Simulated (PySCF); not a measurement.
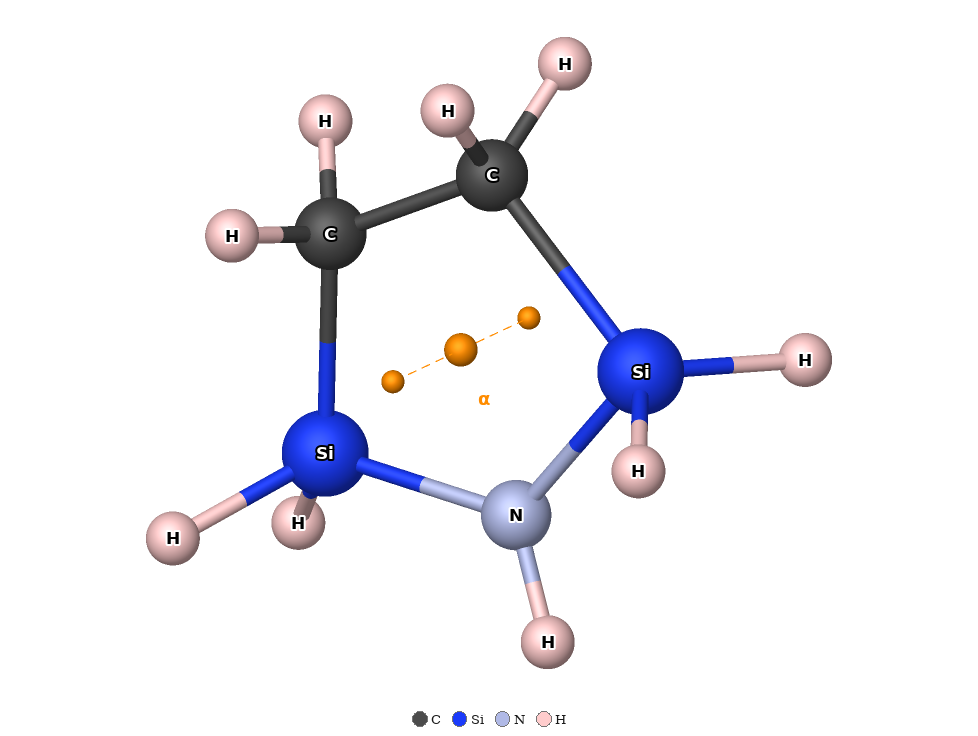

The small points mark where nucleus-independent chemical shifts (NICS) were computed: at the centre of each lettered ring and 1 Å above and below it. Geometry: a frame of a GFN2-xTB molecular-dynamics simulation, not a minimum. Level of theory: GIAO PBE0/pcSseg-1 NMR shielding, non-relativistic, gas phase (PySCF 2.14.0).

Give NICS(0), NICS(1) and the out-of-plane component NICS(1)zz for each ring (means of the two sides).

```json
{"ring": "α", "members": "C2NSi2", "NICS(0)": "−6.1", "NICS(1)": "−3.1", "NICS(1)zz": "−3.1"}
```

Values in ppm.

What do the values say about the ring currents?

Ring α: weak, as in a non-aromatic ring. NICS is one index among several.

Time and hardware: the PBE0/pcSseg-1 NMR shielding run behind this (14 atoms in its input) needed 36 s of wall time on one thread (processor not recorded).
